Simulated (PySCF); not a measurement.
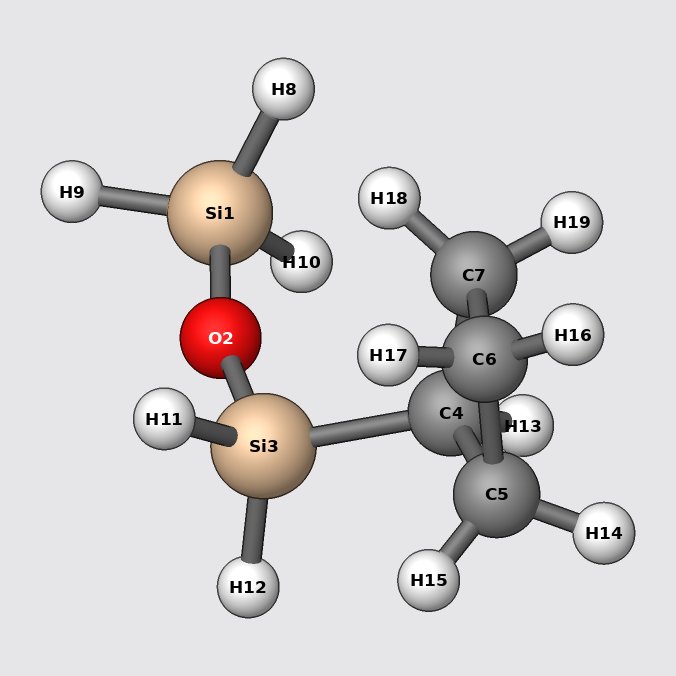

The computed structure is the end point of a GFN2-xTB optimisation. No frequency run is at hand to confirm it as a minimum. Properties computed with GIAO PBE0/pcSseg-1 NMR shielding, non-relativistic, gas phase (PySCF 2.14.0). Principal shieldings σ11 ≤ σ22 ≤ σ33, span Ω = σ33 − σ11, skew κ = 3(σiso − σ22)/Ω.

Give the shielding tensors of the O atoms.

| atom | σ11 | σ22 | σ33 | σiso | Ω | κ |
| --- | --- | --- | --- | --- | --- | --- |
| O2 | 253.8 | 353.4 | 386.5 | 331.2 | 132.7 | −0.50 |

Shieldings and span in ppm.

The geometry is semi-empirical. Around Si such bond lengths and angles can be off by a tenth of an ångström or more and by several degrees, and values that hang on the shape move with them.

Cost: the PBE0/pcSseg-1 NMR shielding run behind this (19 atoms in its input) needed 37 s on one thread of Arm Neoverse V1, with a peak memory of 1 GiB. The host was shared with other jobs, which can slow a run.
